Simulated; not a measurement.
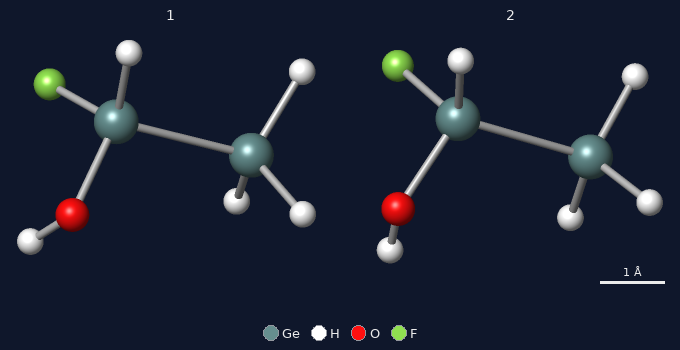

Two geometries of Ge₂H₅OF, drawn at one scale. One is the start of a relaxation, the other its converged end. Style: ball-and-stick. Shown from a free direction.

The calculation used an electronic-structure code, RKS PBE0-D4/def2-SVP. Set-up: no spin polarisation; force threshold 0.02 eV/Å; at most 40 steps.

**Which one is relaxed?**

Structure 2 is the relaxed one. The run prepares the start of a later molecular dynamics calculation, from a guessed geometry. The energy falls by 4.99 kcal/mol in 10 accepted moves (11 points after the start). Largest force component: 2.1 eV/Å at the start, 0.016 eV/Å at the end. The line search rejected the trial step at point 6 of the run, counted from 0. An H atom moves most after the best rigid fit: 0.39 Å. By element the largest moves are H 0.39 Å, F 0.32 Å, O 0.27 Å, Ge 0.11 Å. Some distances before and after: F–Ge 1.679 → 1.750 Å, H–O 1.010 → 0.964 Å, Ge–Ge 2.400 → 2.424 Å, Ge–H 1.550 → 1.534 Å. Among the angles between lasting bonds that change: Ge–Ge–H 109.5° → 119.1°, H–Ge–O 109.5° → 104.8°, Ge–Ge–F 109.5° → 105.3°. Among other motions, groups turn about Ge–O by about 40°, Ge–Ge by about 20°.

The PBE0-D4/def2-SVP relaxation behind this (9 atoms in its input) took 40 s of wall time on 2 threads of Arm Neoverse V2, with a peak memory of 0.31 GiB. The command was `dft run input.yaml --threads 2 --pin off --max-ram 3072MiB --backend cpu --events-out ev --progress --plain --runs-dir out`. The host was shared with other jobs. The program was a development build.
